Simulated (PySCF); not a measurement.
## Single-point calculation, with input and output: SnSi$_{2}$H$_{8}$

SnSi$_{2}$H$_{8}$, computed with CCSD/def2-SVP, RHF, core potentials def2-svp (PySCF 2.14.0).

The geometry comes from this level: PBE0-D4/def2-TZVP.

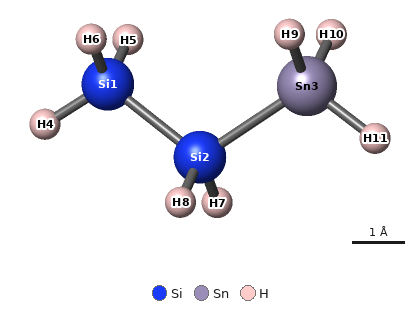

The input geometry (ball-and-stick view, seen at a tilt; atoms are numbered from 1 in the order of the input). Sticks mark near contacts. Bond lengths as drawn: H–Si 1.49 Å, H–Sn 1.71 Å, Si–Si 2.34 Å and Si–Sn 2.56 Å.

Summary:

| quantity | value |
| --- | --- |
| outcome | converged |
| total energy | −796.050480 hartree |
| SCF energy | −795.655286 hartree |
| correlation energy | −0.395194 hartree |
| basis functions | 102 |
| T1 diagnostic | 0.011 |
| HOMO of the SCF reference | −10.12 eV |
| LUMO of the SCF reference | 2.86 eV |
| hardware | 1 thread of Intel Xeon @ 2.50GHz (Skylake/Cascade Lake), 189 GiB of memory available, shared host |
| wall time | 43 s |
| peak memory | 0.65 GiB |

Input file (input.py):
```python
from pyscf import gto, cc

system = gto.M(
    atom='geometry.xyz',
    ecp={'Sn': 'def2-svp'},
    max_memory=1860,
    spin=0,
    basis='def2-svp',
    verbose=3,
)

mf = system.RHF()
mf.conv_tol = 1e-10
mf.kernel()
if not mf.converged:
    mf = mf.newton().run(mf.mo_coeff, mf.mo_occ)

mycc = cc.CCSD(mf, frozen=14)
mycc.kernel()
energy = mycc.e_tot
print(f'total energy: {energy:.8f} hartree')
mf.analyze()
```

File geometry.xyz:
```
11

Si    -1.264900     1.477600    -0.557600
Si    -0.703500    -0.751300    -0.140900
Sn     1.729300    -0.931000     0.643700
H     -2.674600     1.611500    -1.013600
H     -0.367400     2.028300    -1.608500
H     -1.085600     2.276200     0.684700
H     -0.878400    -1.560200    -1.379300
H     -1.598100    -1.313700     0.908800
H      1.959300    -0.030400     2.076600
H      2.784800    -0.311300    -0.547600
H      2.164400    -2.552800     0.954200
```

Launch command:
```bash
OMP_NUM_THREADS=1 python input.py
```

Output:
```
converged SCF energy = -795.655286270327
E(CCSD) = -796.0504803347932  E_corr = -0.3951940644659834
total energy: -796.05048033 hartree
**** MO energy ****
MO #1   energy= -68.7555815586869  occ= 2
MO #2   energy= -68.7553231283467  occ= 2
MO #3   energy= -6.13013960096018  occ= 2
MO #4   energy= -6.12974799424703  occ= 2
MO #5   energy= -5.86199616930162  occ= 2
MO #6   energy= -4.24014538360919  occ= 2
MO #7   energy= -4.23987783693144  occ= 2
MO #8   energy= -4.23964481667092  occ= 2
MO #9   energy= -4.23956674701592  occ= 2
MO #10  energy= -4.2395375601253   occ= 2
MO #11  energy= -4.23941184263451  occ= 2
MO #12  energy= -4.05089278633566  occ= 2
MO #13  energy= -4.05056460441341  occ= 2
MO #14  energy= -4.05055321513876  occ= 2
MO #15  energy= -1.31947050674529  occ= 2
MO #16  energy= -1.31939343945743  occ= 2
MO #17  energy= -1.3174382990596   occ= 2
MO #18  energy= -1.31320611869636  occ= 2
MO #19  energy= -1.31316209929155  occ= 2
MO #20  energy= -0.763378786499743 occ= 2
MO #21  energy= -0.692536037581305 occ= 2
MO #22  energy= -0.640160336441601 occ= 2
MO #23  energy= -0.506666088638842 occ= 2
MO #24  energy= -0.493078624554406 occ= 2
MO #25  energy= -0.477115329915891 occ= 2
MO #26  energy= -0.450207952454904 occ= 2
MO #27  energy= -0.442211330388647 occ= 2
MO #28  energy= -0.418980207495062 occ= 2
MO #29  energy= -0.371988272768614 occ= 2
MO #30  energy= 0.105268967161064  occ= 0
MO #31  energy= 0.120324262038891  occ= 0
MO #32  energy= 0.122410385169535  occ= 0
MO #33  energy= 0.146177146752346  occ= 0
MO #34  energy= 0.155249786701757  occ= 0
MO #35  energy= 0.177668155570712  occ= 0
MO #36  energy= 0.195243937046781  occ= 0
MO #37  energy= 0.202329799340059  occ= 0
MO #38  energy= 0.212903674556184  occ= 0
MO #39  energy= 0.235414828612396  occ= 0
MO #40  energy= 0.302444413928665  occ= 0
MO #41  energy= 0.341405948081006  occ= 0
MO #42  energy= 0.347980202081389  occ= 0
MO #43  energy= 0.357857781106538  occ= 0
MO #44  energy= 0.393204737590624  occ= 0
MO #45  energy= 0.440867269161541  occ= 0
MO #46  energy= 0.452400181614099  occ= 0
MO #47  energy= 0.467996389435437  occ= 0
MO #48  energy= 0.471920517576272  occ= 0
MO #49  energy= 0.483777008275035  occ= 0
MO #50  energy= 0.5091153033491    occ= 0
MO #51  energy= 0.510977484286502  occ= 0
MO #52  energy= 0.554058205516387  occ= 0
MO #53  energy= 0.597156004901742  occ= 0
MO #54  energy= 0.605334625231128  occ= 0
MO #55  energy= 0.619963616591103  occ= 0
MO #56  energy= 0.669038430204638  occ= 0
MO #57  energy= 0.670963088691211  occ= 0
MO #58  energy= 0.717264823782798  occ= 0
MO #59  energy= 0.718710784309623  occ= 0
MO #60  energy= 0.732397153468094  occ= 0
MO #61  energy= 0.75141040522011   occ= 0
MO #62  energy= 0.762362873803501  occ= 0
MO #63  energy= 0.78667607335219   occ= 0
MO #64  energy= 0.802276838624661  occ= 0
MO #65  energy= 0.852450930718231  occ= 0
MO #66  energy= 0.860511999860272  occ= 0
MO #67  energy= 0.949551062888672  occ= 0
MO #68  energy= 0.998263441828642  occ= 0
MO #69  energy= 1.03400714901884   occ= 0
MO #70  energy= 1.13837807009079   occ= 0
MO #71  energy= 1.14328822800331   occ= 0
MO #72  energy= 1.1583893683256    occ= 0
MO #73  energy= 1.18211879513354   occ= 0
MO #74  energy= 1.23738859236154   occ= 0
MO #75  energy= 1.62974455315936   occ= 0
MO #76  energy= 1.63010089303282   occ= 0
MO #77  energy= 1.69263509760774   occ= 0
MO #78  energy= 1.72430203195773   occ= 0
MO #79  energy= 1.72959951267231   occ= 0
MO #80  energy= 1.75889684416561   occ= 0
MO #81  energy= 1.77103811377768   occ= 0
MO #82  energy= 1.83203485280432   occ= 0
MO #83  energy= 1.84654712894319   occ= 0
MO #84  energy= 1.86996588424199   occ= 0
MO #85  energy= 1.91786658937278   occ= 0
MO #86  energy= 1.93123893086363   occ= 0
MO #87  energy= 1.93720359627224   occ= 0
MO #88  energy= 1.98320967740135   occ= 0
MO #89  energy= 1.99853378544905   occ= 0
MO #90  energy= 2.00073299610318   occ= 0
MO #91  energy= 2.05494586995347   occ= 0
MO #92  energy= 2.19786373284768   occ= 0
MO #93  energy= 2.20420518552477   occ= 0
MO #94  energy= 2.26201086130048   occ= 0
MO #95  energy= 2.32532793077242   occ= 0
MO #96  energy= 2.44273168817773   occ= 0
MO #97  energy= 2.47962045868608   occ= 0
MO #98  energy= 2.51167776828563   occ= 0
MO #99  energy= 15.3841771587109   occ= 0
MO #100 energy= 15.4001293964639   occ= 0
MO #101 energy= 15.5086536895859   occ= 0
MO #102 energy= 52.4194507439142   occ= 0
 ** Mulliken atomic charges  **
charge of    0Si =      0.37363
charge of    1Si =     -0.37316
charge of    2Sn =      2.48489
charge of    3H =     -0.12062
charge of    4H =     -0.12222
charge of    5H =     -0.12225
charge of    6H =     -0.11044
charge of    7H =     -0.11114
charge of    8H =     -0.63913
charge of    9H =     -0.63487
charge of   10H =     -0.62469
Dipole moment(X, Y, Z, Debye): -0.28265, -0.05175, -0.08312
```

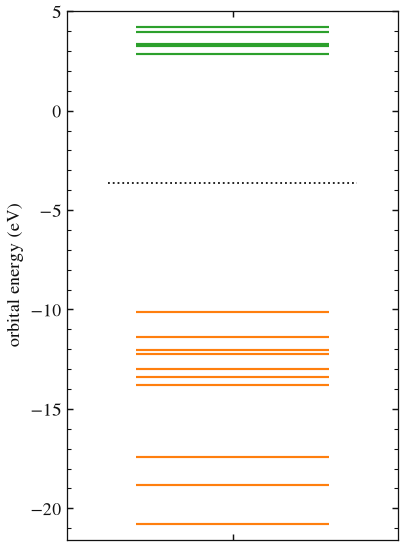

Orbital energies near the frontier (SCF reference); the dotted line parts filled from empty levels, and levels within 0.02 eV of each other stand side by side. Highest filled −10.12 eV, lowest empty 2.86 eV, 12.98 eV apart.
